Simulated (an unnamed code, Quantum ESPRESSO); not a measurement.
# honeycomb CdS, 1 layer: simulated STM images, part 2 of 3

Wanted: constant-height and constant-current maps of honeycomb CdS, 1 layer.

Quantum ESPRESSO 7.5; plane-wave DFT, PBE, GBRV ultrasoft pseudopotentials; geometry and cross-check by the unnamed code with PAW datasets.

So far. Step 4 (Electrostatic potential): The vacuum is flat to 0.1 meV/Å, so its level is well defined. Inside the slab the curve depends on the local part of the pseudopotentials; only the vacuum level has a meaning of its own.

## (5) Denser mesh at fixed density

An energy window needs more k-points and empty bands than the ground state, and tightly converged tails in the vacuum.

nscf.in reads:

```
&control
  prefix = 'nscf'
  outdir = './out'
  pseudo_dir = './pseudo'
  calculation = 'nscf'
/
&system
  ibrav = 0
  nat = 2
  ntyp = 2
  ecutwfc = 40
  ecutrho = 200
  occupations = 'smearing'
  smearing = 'gaussian'
  degauss = 0.01
  nbnd = 16
/
&electrons
  conv_thr = 1e-09
  mixing_beta = 0.4
  electron_maxstep = 120
  mixing_mode = 'local-TF'
  diago_full_acc = .true.
/
ATOMIC_SPECIES
  S   32.0600  s_pbe_v1.4.uspp.F.UPF
  Cd  112.4140  cd_pbe_v1.uspp.F.UPF
CELL_PARAMETERS angstrom
  4.25000000000932 0.00000000000000 0.00000000000000
  -2.12500000000466 3.68060796609193 0.00000000000000
  0.00000000000000 0.00000000000000 16.00000000000000
ATOMIC_POSITIONS crystal
  S   0.666666666667 0.333333333333 0.500000000000
  Cd  0.333333333333 0.666666666667 0.500000000000
K_POINTS automatic
  18 18 1 0 0 0
```

Started as:

```console
> cp -r out/scf.save out/nscf.save
> cp out/scf.xml out/nscf.xml
> OMP_NUM_THREADS=1 mpirun -n 2 pw.x -nk 1 -in nscf.in > nscf.out
```

Numbers of over 12 decimals in the logs are rounded to 6 here.

The program printed:

```text
[banner, memory and clock lines left out]
Program PWSCF v.7.5 starts
[citation notice left out]

[...]
Message from routine setup:
[...]
bravais-lattice index     =            0
     lattice parameter (alat)  =       8.0313  a.u.
     unit-cell volume          =    1688.9822 (a.u.)^3
     number of atoms/cell      =            2
     number of atomic types    =            2
     number of electrons       =        18.00
     number of Kohn-Sham states=           16
     kinetic-energy cutoff     =      40.0000  Ry
     charge density cutoff     =     200.0000  Ry
     Exchange-correlation= SLA  PW   PBE  PBE
                           (   1   4   3   4   0   0   0)

[...]
PseudoPot. # 1 for S  read from file:
     ./pseudo/s_pbe_v1.4.uspp.F.UPF
     Pseudo is Ultrasoft + core correction, Zval =  6.0
     Generated by new atomic code, or converted to UPF format
     Using radial grid of  907 points,  6 beta functions with:
                l(1) =   0
                l(2) =   0
                l(3) =   1
                l(4) =   1
                l(5) =   2
                l(6) =   2
     Q(r) pseudized with  8 coefficients,  rinner =    1.300   1.300   1.300
                                                       1.300   1.300

     PseudoPot. # 2 for Cd read from file:
     ./pseudo/cd_pbe_v1.uspp.F.UPF
     Pseudo is Ultrasoft + core correction, Zval = 12.0
     Generated by new atomic code, or converted to UPF format
     Using radial grid of  889 points,  6 beta functions with:
                l(1) =   0
                l(2) =   0
                l(3) =   1
                l(4) =   1
                l(5) =   2
                l(6) =   2
     Q(r) pseudized with  6 coefficients,  rinner =    1.000   1.000   1.000
                                                       1.000   1.000

     atomic species   valence    mass     pseudopotential
     S                 6.00    32.06000     S ( 1.00)
     Cd               12.00   112.41400     Cd( 1.00)

     12 Sym. Ops. (no inversion) found

[...]
number of k points=    37  Gaussian smearing, width (Ry)=  0.0100
[...]
Dense  grid:    80621 G-vectors     FFT dimensions: (  40,  40, 144)

     Smooth grid:    57577 G-vectors     FFT dimensions: (  36,  36, 125)

     Check: negative core charge=   -0.000001

     The potential is recalculated from file :
     ./out/nscf.save/charge-density

     negative rho (up, down):  2.268E-02 0.000E+00
     Starting wfcs are   13 randomized atomic wfcs +    3 random wfcs

     Band Structure Calculation
     Davidson diagonalization with overlap
     c_bands:  1 eigenvalues not converged
     c_bands:  1 eigenvalues not converged

     ethr =  5.56E-12,  avg # of iterations = 81.0

     End of band structure calculation

          k = 0.0000 0.0000 0.0000 (  7147 PWs)   bands (ev):

   -15.2341 -11.2200 -11.2200 -10.6979 -10.6979 -10.4845  -4.7752  -3.5628
    -3.5628  -1.9613   1.5358   1.5588   2.5101   3.1309   3.3605   3.3605

          k = 0.0000 0.0642 0.0000 (  7176 PWs)   bands (ev):

   -15.2240 -11.2160 -11.2117 -10.7014 -10.6984 -10.4812  -4.7506  -3.7987
    -3.6112  -1.7421   1.5454   1.5949   2.5437   3.1304   3.2957   3.4515

[...]
the Fermi energy is    -2.6935 ev
     (compare with:    -2.7283 eV, computed in scf)

[...]
```

Hardware: 2 MPI ranks of Arm Neoverse V1, shared host.

This step gave:

* Fermi energy: -2.693 eV

## (6) States from -1 to 0 eV

plot_num = 10 sums |ψ|² between emin and emax. In the Tersoff-Hamann picture the current is taken as proportional to this sum, best at low bias; filled states show at negative sample bias.

ildos0.in reads:

```
&inputpp
  prefix = 'nscf'
  outdir = './out'
  filplot = 'ildos0.dat'
  plot_num = 10
  emin = -3.6935
  emax = -2.6935
/
```

Started as:

```console
> OMP_NUM_THREADS=1 mpirun -n 2 pp.x -in ildos0.in > ildos0.out
```

The program printed:

```text
[banner, memory and clock lines left out]
Program POST-PROC v.7.5 starts

          URL

     ./out/nscf.save/

     IMPORTANT: XC functional enforced from input :
     Exchange-correlation= PBE
                           (   1   4   3   4   0   0   0)
     Any further DFT definition will be discarded
     Please, verify this is what you really want

     Check: negative core charge=   -0.000001

     negative rho (up, down):  2.268E-02 0.000E+00

     Calling punch_plot, plot_num =  10
     Writing data to file  ildos0.dat
     Message from routine chdens:
     namelist plot not found or invalid, exiting
```

Numbers from this step:

- decay constant κ of the states from -1 to 0 eV (the density falls as exp(−2κz)): 1.488 Å⁻¹

Window -1 to 0 eV. Table of planar mean of the window's density by height over the top atom:

```csv
height over the top atom (Å),planar mean of the window's density (e/Å³)
1.50,6.4e-4
1.70,3.8e-4
1.90,2.2e-4
2.10,1.2e-4
2.30,7.1e-5
2.50,4.0e-5
2.70,2.2e-5
2.90,1.2e-5
3.10,6.9e-6
3.30,3.8e-6
3.50,2.1e-6
3.70,1.1e-6
3.90,6.0e-7
4.10,3.4e-7
4.30,2.0e-7
4.50,1.3e-7
4.70,7.2e-8
4.90,2.4e-8
```

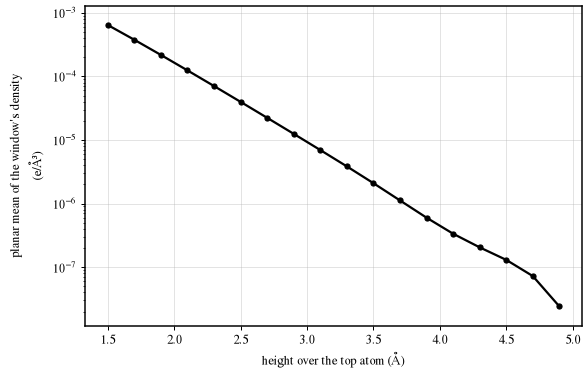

Planar mean of the window's density, plotted against height over the top atom.

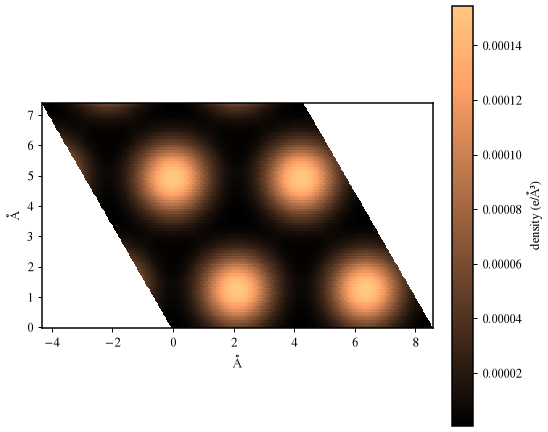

Density over a1 and a2. Window -1 to 0 eV about the Fermi level; constant height, 2.5 Å over the top atom. The cell is repeated, with its origin at the lower left corner.

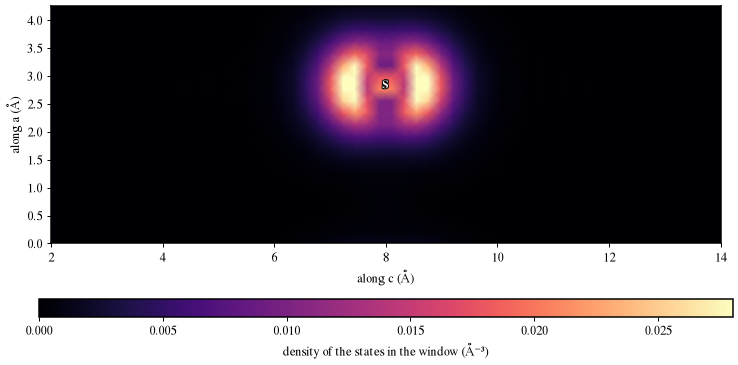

Density of the states in the window in the ca plane at fractional y = 0.333, with atoms of S within 0.2 Å of it. The far vacuum is left out of the map.

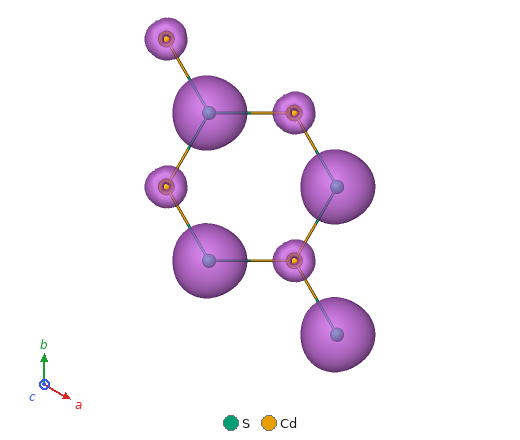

Surface of density of the states in the window = 0.0043 Å⁻³, which holds about 70 % of the integral of its size. 2×2×1 cells are drawn.

Shared out to the nearest atoms, the density of the states in the window has 86 % on S; its largest share on one atom is 86 % (S1), so it takes 1 of the 2 atoms to pass 80 %.

## (7) States from 0 to 1 eV

ildos1.in reads:

```
&inputpp
  prefix = 'nscf'
  outdir = './out'
  filplot = 'ildos1.dat'
  plot_num = 10
  emin = -2.6935
  emax = -1.6935
/
```

Started as:

```console
> OMP_NUM_THREADS=1 mpirun -n 2 pp.x -in ildos1.in > ildos1.out
```

Read from the output:

| Quantity | Value |
| --- | --- |
| corrugation, 0 to 1 eV, current set at 3.5 Å | 0.3392 Å |
| decay constant κ of the states from 0 to 1 eV (the density falls as exp(−2κz)) | 0.8899 Å⁻¹ |

Window 0 to 1 eV. Table of planar mean of the window's density by height over the top atom:

```csv
height over the top atom (Å),planar mean of the window's density (e/Å³)
1.50,2.9e-4
1.70,2.2e-4
1.90,1.6e-4
2.10,1.2e-4
2.30,8.4e-5
2.50,6.0e-5
2.70,4.3e-5
2.90,3.1e-5
3.10,2.2e-5
3.30,1.5e-5
3.50,1.1e-5
3.70,7.3e-6
3.90,5.0e-6
4.10,3.5e-6
4.30,2.4e-6
4.50,1.6e-6
4.70,1.1e-6
4.90,7.7e-7
```

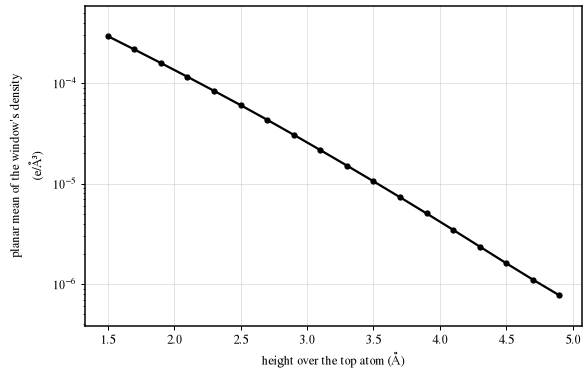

Planar mean of the window's density, plotted against height over the top atom.

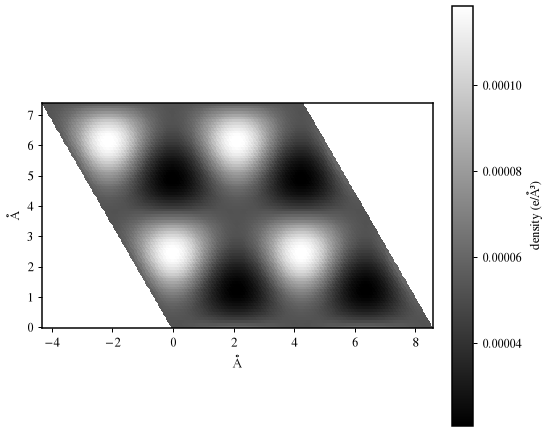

Density over a1 and a2. Window 0 to 1 eV about the Fermi level; constant height, 2.5 Å over the top atom. The cell is repeated, with its origin at the lower left corner.

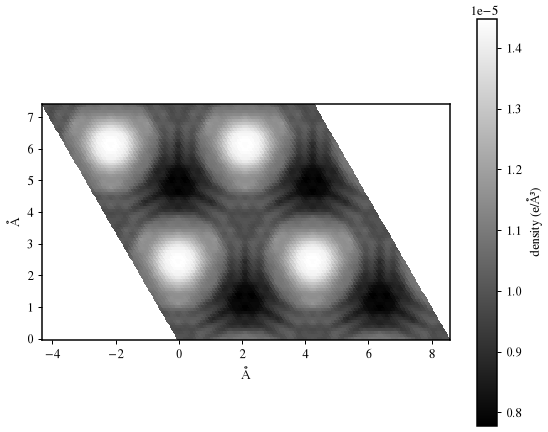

Density over a1 and a2. Window 0 to 1 eV about the Fermi level; constant height, 3.5 Å over the top atom. The cell is repeated, with its origin at the lower left corner.

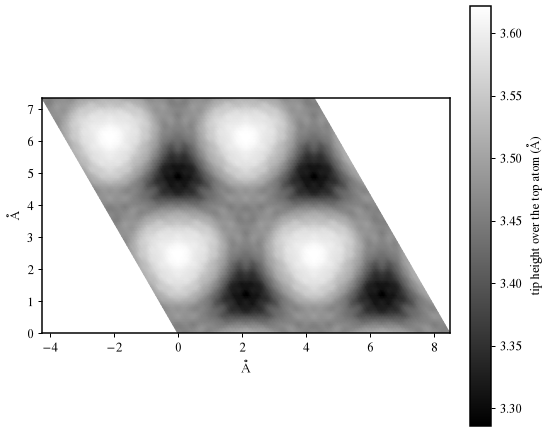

Tip height over the top atom over a1 and a2. Window 0 to 1 eV about the Fermi level; constant current, set by the mean density at 3.5 Å. The cell is repeated, with its origin at the lower left corner.

## (8) Image for the window -0.3 to 0 eV

ildos2.in reads:

```
&inputpp
  prefix = 'nscf'
  outdir = './out'
  filplot = 'ildos2.dat'
  plot_num = 10
  emin = -2.9935
  emax = -2.6935
/
```

Started as:

```console
> OMP_NUM_THREADS=1 mpirun -n 2 pp.x -in ildos2.in > ildos2.out
```

Window -0.3 to 0 eV. The planar mean of the window's density stays at 0 e/Å³ for height over the top atom from 1.5 to 4.9 Å.

The density is 0 e/Å³ all over the map of a1 and a2.

## (9) Image for the window 0 to 2.2 eV

ildos3.in reads:

```
&inputpp
  prefix = 'nscf'
  outdir = './out'
  filplot = 'ildos3.dat'
  plot_num = 10
  emin = -2.6935
  emax = -0.4935
/
```

Started as:

```console
> OMP_NUM_THREADS=1 mpirun -n 2 pp.x -in ildos3.in > ildos3.out
```

Numbers from this step:

- corrugation, 0 to 2.2 eV, current set at 3.5 Å: 0.2899 Å
- decay constant κ of the states from 0 to 2.2 eV (the density falls as exp(−2κz)): 0.7988 Å⁻¹

Window 0 to 2.2 eV. The planar mean of the window's density by height over the top atom:

```csv
height over the top atom (Å),planar mean of the window's density (e/Å³)
1.50,0.00216
1.70,0.00166
1.90,0.00127
2.10,9.6e-4
2.30,7.3e-4
2.50,5.5e-4
2.70,4.1e-4
2.90,3.0e-4
3.10,2.2e-4
3.30,1.6e-4
3.50,1.1e-4
3.70,8.2e-5
3.90,5.9e-5
4.10,4.2e-5
4.30,3.0e-5
4.50,2.1e-5
4.70,1.5e-5
4.90,1.1e-5
```

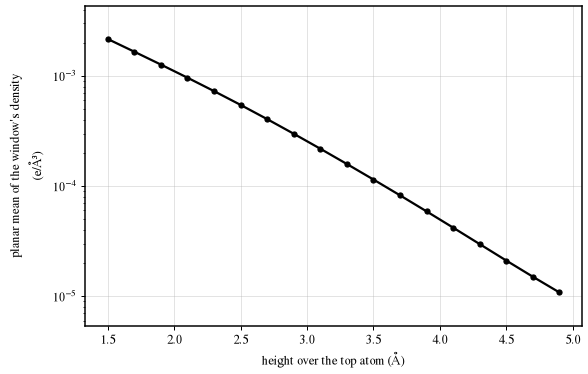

Planar mean of the window's density, plotted against height over the top atom.

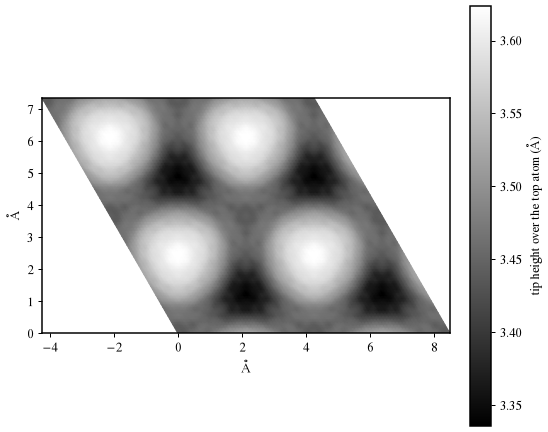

Tip height over the top atom over a1 and a2. Window 0 to 2.2 eV about the Fermi level; constant current, set by the mean density at 3.5 Å. The cell is repeated, with its origin at the lower left corner.

## (10) Cross-check with the unnamed code

As a check, the same structure is run in the unnamed code.

Level of this step: plane-wave DFT, PBE, unnamed-code PAW (unnamed code).

input.yaml reads:

```yaml
crystal:
  lattice:
    - [4.25, 0.0, 0.0]
    - [-2.125, 3.6806079661, 0.0]
    - [0.0, 0.0, 16.0]
  atoms:
    - { symbol: S, position: [0.6666666667, 0.3333333333, 0.5] }
    - { symbol: Cd, position: [0.3333333333, 0.6666666667, 0.5] }
kpoints:
  mp_grid: { grid: [18, 18, 1] }
hamiltonian:
  xc: pbe
scf:
  occupations: { method: fermi_dirac, width: 0.05 }
  convergence: { dr2_threshold: 1.0e-08 }
output:
  band_densities:
    - { e_range: [-1.0, 0.0] }
    - { e_range: [0.0, 1.0] }
    - { e_range: [-0.3, 0.0] }
    - { e_range: [0.0, 2.2] }
  write_potential: true
  write_density: true
  volumetric_format: npy
```

Started as:

```console
> dft run input.yaml --threads 2 --pin off --max-ram 4096MiB --backend cpu --events-out ev --progress --plain --runs-dir out
```

The program printed:

```text
[...]
Crystal: 2 atoms, lattice volume = 250.281 Å³
Basis set: ecut = 420 eV, 4859 PW (Γ)
Bands: 17, of which v1, the nominal top of the filled ones, is band 13 counted from 1 (12 counted from 0)
Symmetry: 12 space group operations
[...]
k-points: 37 of 324 (time reversal used)
[...]
SCF iter   1: F=—  HF=-9157.330877 eV  |F-HF|=—  |Δ(HF+E_count)|=         —  Δρ=8.91e-4  dr2=2.33e-3  ethr=1.77e-3  ⟨swp⟩=7.3  Hψ=3856  notcnv=0
[...]
SCF iter   7: F=-9157.332115 eV  HF=-9157.332115 eV  |F-HF|=3.17e-10  |Δ(HF+E_count)|=   1.69e-9  Δρ=3.39e-7  dr2=2.32e-10  ethr=3.85e-11  ⟨swp⟩=3.7  Hψ=1657  notcnv=0
SCF 1 converged in 7 iterations: F = -9157.332115 eV  dr2 = 2.32e-10
[...]
WARN: The output density's exchange-correlation potential varies sharply where the density is thin. Do not read a vacuum level from v_tot or v_xc, or from such a field of the output density. On a cell that repeats whose density bears no net charge and no dipole along the vacuum's axis use v_es (v_loc + v_h of the components); under efield.dipole_correction with no amplitude use v_es + v_field, which holds any externa [...]
SCF converged after 7 iterations
Free energy (F): -9157.332115 eV
[...]
Internal energy: -9157.332115 eV  (E = F + TS)
E sigma→0 (E₀):  -9157.332115 eV
Fermi energy:    -2.458410 eV
[...]
--- Band table (eV; the first three rows and the last of 37) ---
  k-point 0: bands = [... 9 lower, -10.2433, -4.5118, -3.3276, -3.3276, -1.6937, 1.8451, 1.9997, 3.0690]
  k-point 1: bands = [... 9 lower, -10.2402, -4.4875, -3.5594, -3.3751, -1.4777, 1.8522, 2.0363, 3.1012]
  k-point 2: bands = [... 9 lower, -10.2310, -4.4163, -4.0564, -3.5077, -1.0317, 1.8670, 2.1419, 3.1786]
  k-point 36: bands = [... 9 lower, -9.9016, -6.7490, -5.7461, -3.4219, 1.4369, 2.0390, 4.0172, 4.4758]
--- Band densities, each state counted as filled ---
  window                                       electrons  max residual (eV)  cut levels
  e_range: [-1, 0]                              0.135802             2.8e-6           0
  e_range: [0, 1]                               0.043210             2.1e-4           0
  e_range: [-0.3, 0]                            0.000000                  -           0
  e_range: [0, 2.2]                             0.339506             2.5e-4           0
```

Run time: 8.9 s. Hardware: 2 threads; peak memory 0.51 GiB.

Numbers from this step:

| Property | Result |
| --- | --- |
| free energy | -9157.3321 eV |
| Fermi energy | -2.458 eV |
| gap by band count | 1.634 eV |
| decay constant κ of the states from -1 to 0 eV (the density falls as exp(−2κz)) | 1.523 Å⁻¹ |
| apparent barrier height (κ/0.512)², -1 to 0 eV | 8.832 eV |
| corrugation, 0 to 1 eV, current set at 3.5 Å | 0.3436 Å |
| decay constant κ of the states from 0 to 1 eV (the density falls as exp(−2κz)) | 0.9502 Å⁻¹ |
| apparent barrier height (κ/0.512)², 0 to 1 eV | 3.440 eV |
| corrugation, 0 to 2.2 eV, current set at 3.5 Å | 0.3026 Å |
| decay constant κ of the states from 0 to 2.2 eV (the density falls as exp(−2κz)) | 0.8645 Å⁻¹ |
| apparent barrier height (κ/0.512)², 0 to 2.2 eV | 2.848 eV |

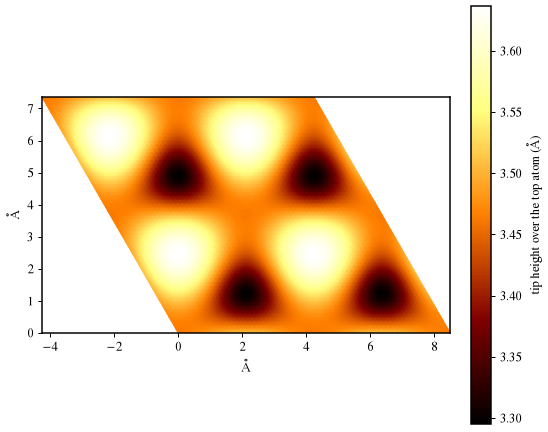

Tip height over the top atom over a1 and a2. Window 0 to 1 eV about the Fermi level; constant current, set by the mean density at 3.5 Å. The cell is repeated, with its origin at the lower left corner.

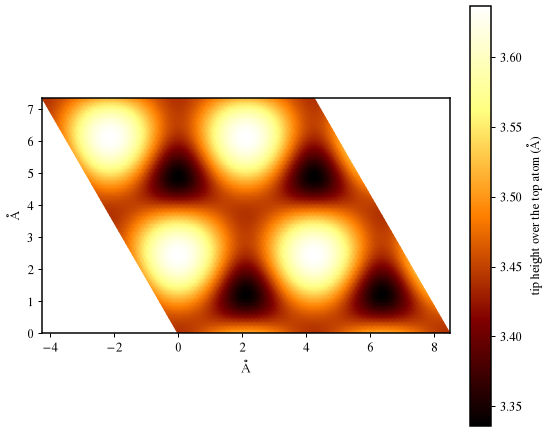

Tip height over the top atom over a1 and a2. Window 0 to 2.2 eV about the Fermi level; constant current, set by the mean density at 3.5 Å. The cell is repeated, with its origin at the lower left corner.

[end of part 2 of 3]

[Logs are printed without paths, hosts, clocks, repeated set-up lines and the standing remarks that a program may print on its own settings, such as how far it seeks lower states.]

[Hosts, paths, dates, database ids (printed as entryN), source tags and the programs' standing remarks are cut or masked in the printed files.]

[Maps of the electrostatic potential energy from the unnamed code leave out the sawtooth potential of an applied field or a dipole correction, so their vacuum need not be flat; planar profiles and work functions include it.]
